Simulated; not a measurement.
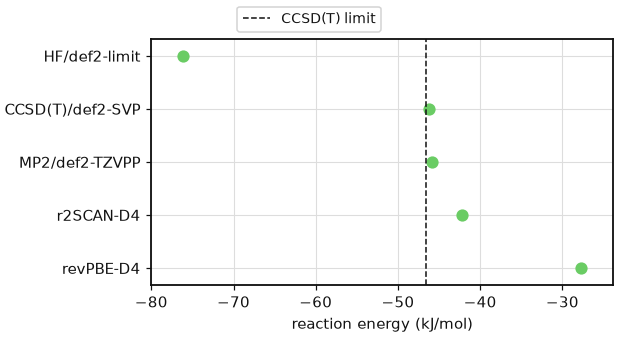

Electronic reaction energy of CH₈OSSi₂ ([SiH3]OCS[SiH3]) + SiH₃OF (O[SiH2]F) → Si₂H₅OF (F[SiH2]O[SiH3]) + CH₆OSSi ([SiH3]OCS) (SMILES in brackets) at several levels (functionals in def2-TZVPP unless a basis is named), isolated molecules at PBE0-D4 triple-zeta geometries, minima by their frequencies, no zero-point or thermal terms. The line is frozen-core CCSD(T) at the basis limit (MP2 extrapolated from triple and quadruple zeta, plus CCSD(T) less MP2 in a smaller set). The distance of CCSD(T)/def2-SVP and MP2/def2-TZVPP to the limit includes basis error.

Q: What range do the values span, the line included?

A: From −76.1 kJ/mol (HF/def2-limit) to −27.7 kJ/mol (revPBE-D4).

Q: What do zero-point energy and temperature add?

A: Zero-point change −3.9 kJ/mol; at 298.15 K and 1 bar the CCSD(T) limit plus thermal terms gives an enthalpy of reaction of −50.2 and a free energy of −55.6 kJ/mol (harmonic PBE0-D4 modes, ideal gas).

Caveats: one conformer of each flexible molecule.
